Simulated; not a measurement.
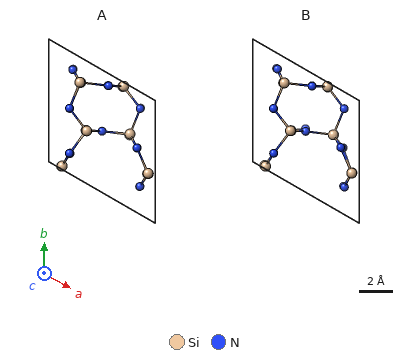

Two geometries of a defect cell of composition Si₁₇N₂₃ (cell charge −1), drawn at one scale. One is the start of a relaxation, the other its converged end. A ball-and-stick model of the cell of the calculation (origin shifted), seen along the c axis.

Method: DFT, PBEsol, PAW, plane waves. Set-up: plane-wave cutoff 420 eV; k-point mesh 1 × 1 × 1; mesh shifted by (0.25, 0.25, 0.25); no spin polarisation; atoms relaxed in a fixed cell; force threshold 0.03 eV/Å; at most 80 steps.

Q: Which geometry has the lower energy?

A: Structure B is the relaxed one. The atom that moves furthest is an N atom (0.16 Å roughly along [−1 3 0]). Largest moves by element: N 0.16 Å, Si 0.09 Å. The cell stays as it was. Some distances before and after: N–Si 1.792 → 1.689 Å, N–Si 1.674 → 1.757 Å, N–Si 1.736 → 1.658 Å, N–Si 1.696 → 1.754 Å. Among the angles between lasting bonds that change: N–Si–N 108.4° → 115.9°, N–Si–N 106.7° → 113.7°, Si–N–Si 126.1° → 119.7°. Over 7 accepted moves (8 points after the start) the energy falls by 1.548 eV per cell of the calculation. The largest force component goes from 3.5 to 0.03 eV/Å. The line search rejected the trial step at point 3 of the run. The run took 20 s on 1 × NVIDIA H100 80GB HBM3 with 2 threads of AMD EPYC 7R13 Processor, peak memory 1.2 GiB.

Limits of the set-up: the periodic images lie only 7.6 Å apart, so the values are limited by the cell's size; the cell is charged, on a uniform background, and energies carry no finite-size correction.
